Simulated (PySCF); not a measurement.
Molecule: C₄H₃F₃, SMILES C#CCC(F)(F)F.

Vertical TDDFT excitations, PBE0/def2-SVPD in PySCF, at a GFN2-xTB geometry (no frequency check), gas phase.

> What does its absorption spectrum look like?

The lowest singlet lies at 6.70 eV (185 nm, f = 0.000); the brightest of the first 6 is S5 at 7.95 eV (156 nm), f = 0.035, mainly HOMO−1 → LUMO+2 (66 %). No singlet lies below 3.1 eV (beyond 400 nm), so at this level no vertical transition falls in the visible.


| state | E (eV) | λ (nm) | f | main character |
| --- | --- | --- | --- | --- |
| S1 | 6.70 | 185 | 0.000 | HOMO → LUMO (64 %) |
| S2 | 7.04 | 176 | 0.002 | HOMO → LUMO+1 (45 %) |
| S3 | 7.11 | 174 | 0.001 | HOMO−1 → LUMO+1 (84 %) |
| S4 | 7.88 | 157 | 0.019 | HOMO → LUMO+2 (74 %) |
| S5 | 7.95 | 156 | 0.035 | HOMO−1 → LUMO+2 (66 %) |
| S6 | 8.77 | 141 | 0.024 | HOMO → LUMO+3 (91 %) |

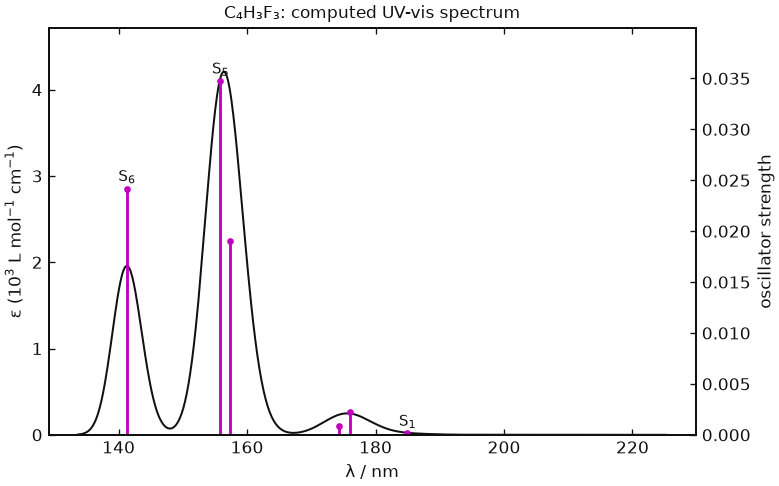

Only the first 6 singlet excitations are included; each is broadened by a Gaussian of 1/e half-width 0.20 eV. Sticks give oscillator strengths (right axis).

Known limits of this run: states above the negative HOMO energy depend on the basis; the tight-binding geometry is rougher than a DFT one and adds to the error; core orbitals are frozen in the response.

Time and hardware: the TDDFT PBE0/def2-SVPD run behind this (10 atoms in its input) took 32 s of wall time on one thread of Intel Xeon at 2.7 GHz, with a peak memory of 0.72 GiB. The host was shared with other jobs, which can slow a run.
